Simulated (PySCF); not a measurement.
BH2(NMe2) (C2H8BN).

Computed with PySCF, B3LYP/def2-SVPD, geometry: GFN2-xTB. No frequency check shows the geometry to be a minimum.

Cartesian coordinates (Å):

```
B1      -0.0108    1.5383   -0.0000
H2      -1.0383    2.1017    0.0030
H3       1.0060    2.1210    0.0029
N4      -0.0007    0.1611   -0.0015
C5       1.1988   -0.6439    0.0003
C6      -1.1895   -0.6602    0.0017
H7       1.2312   -1.2874    0.8859
H8       2.0759   -0.0031   -0.0023
H9       1.2302   -1.2879   -0.8859
H10     -2.0752   -0.0312   -0.0080
H11     -1.2136   -1.3043   -0.8844
H12     -1.2126   -1.3038    0.8873
```

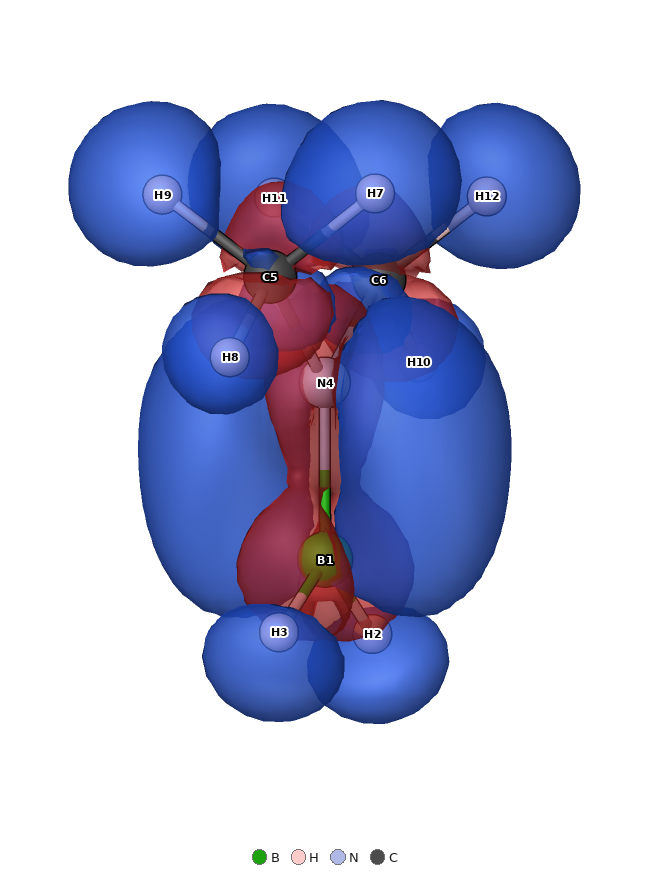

Fukui function f⁻ = ρ(N) − ρ(N−1) at fixed geometry, surfaces at ±0.02 e/Å³ (blue positive, red negative).

Question: Which atoms respond most to the removal of an electron?

Answer: f⁻ (Hirshfeld-condensed) is largest on N4 (0.20) and B1 (0.18); the vertical ionisation energy is 9.64 eV (the stability of the cation's solution wasn't checked). Condensed values hint at sites of electrophilic attack but needn't mark the atom that reacts. Shares this close don't rank the sites. Orbital relaxation makes it negative in places (0.22 e in all).

| atom | f⁻ | charge |
| --- | --- | --- |
| B1 | +0.18 | +0.08 |
| H2 | +0.06 | −0.08 |
| H3 | +0.06 | −0.08 |
| N4 | +0.20 | −0.07 |
| C5 | +0.06 | −0.04 |
| C6 | +0.06 | −0.04 |
| H7 | +0.07 | +0.04 |
| H8 | +0.04 | +0.05 |
| H9 | +0.07 | +0.04 |
| H10 | +0.04 | +0.05 |
| H11 | +0.07 | +0.04 |
| H12 | +0.07 | +0.04 |

The PySCF run behind this (12 atoms in its input) took 82 s of wall time on one thread of Arm Neoverse V1. The host was shared with other jobs, which can slow a run.
